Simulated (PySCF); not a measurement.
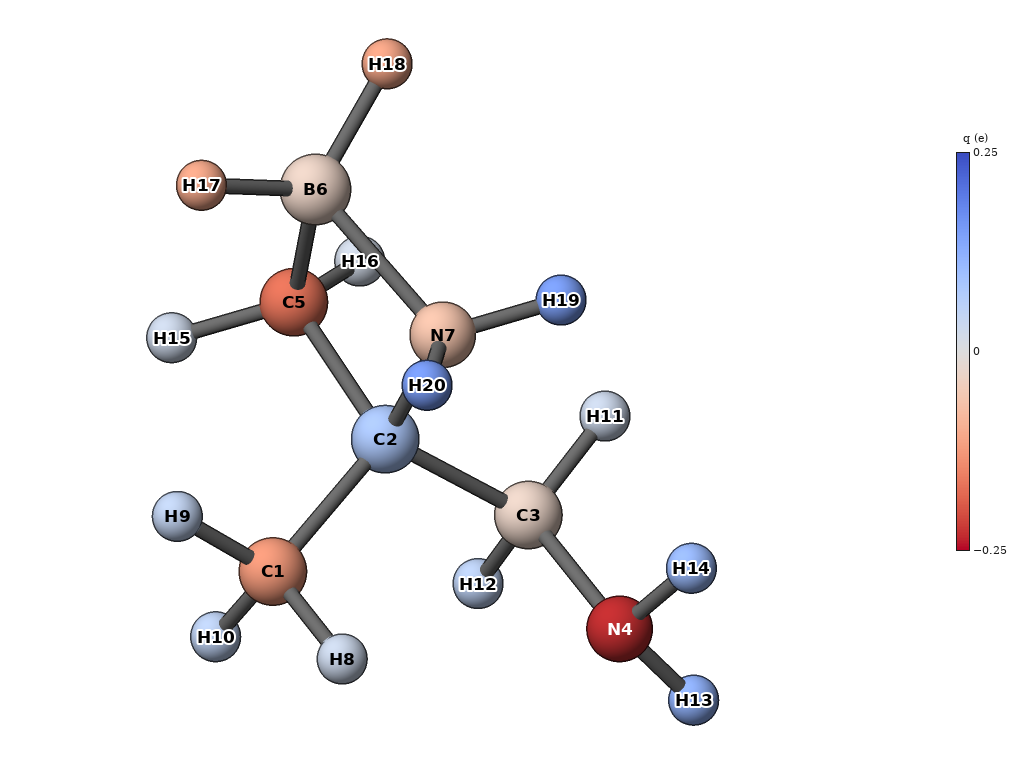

Atoms are coloured by their Hirshfeld charges. The computed structure is the end point of a GFN2-xTB optimisation. No frequency run is at hand to confirm it as a minimum. Level of theory: PBE0/pcSseg-1, gas phase (PySCF 2.14.0).

Give the Hirshfeld charges atom by atom.

| atom | value (e) |
| --- | --- |
| C1 | −0.12 |
| C2 | 0.08 |
| C3 | −0.03 |
| N4 | −0.23 |
| C5 | −0.16 |
| B6 | −0.03 |
| N7 | −0.06 |
| H8 | 0.03 |
| H9 | 0.04 |
| H10 | 0.05 |
| H11 | 0.03 |
| H12 | 0.05 |
| H13 | 0.12 |
| H14 | 0.10 |
| H15 | 0.03 |
| H16 | 0.02 |
| H17 | −0.10 |
| H18 | −0.11 |
| H19 | 0.15 |
| H20 | 0.15 |

The geometry is semi-empirical. Around B such bond lengths and angles can be off by a tenth of an ångström or more and by several degrees, and values that hang on the shape move with them.

Run time: the PBE0/pcSseg-1 NMR shielding run behind this (20 atoms in its input) took 52 s on one thread of Arm Neoverse N1, with a peak memory of 0.84 GiB. The host was shared with other jobs.
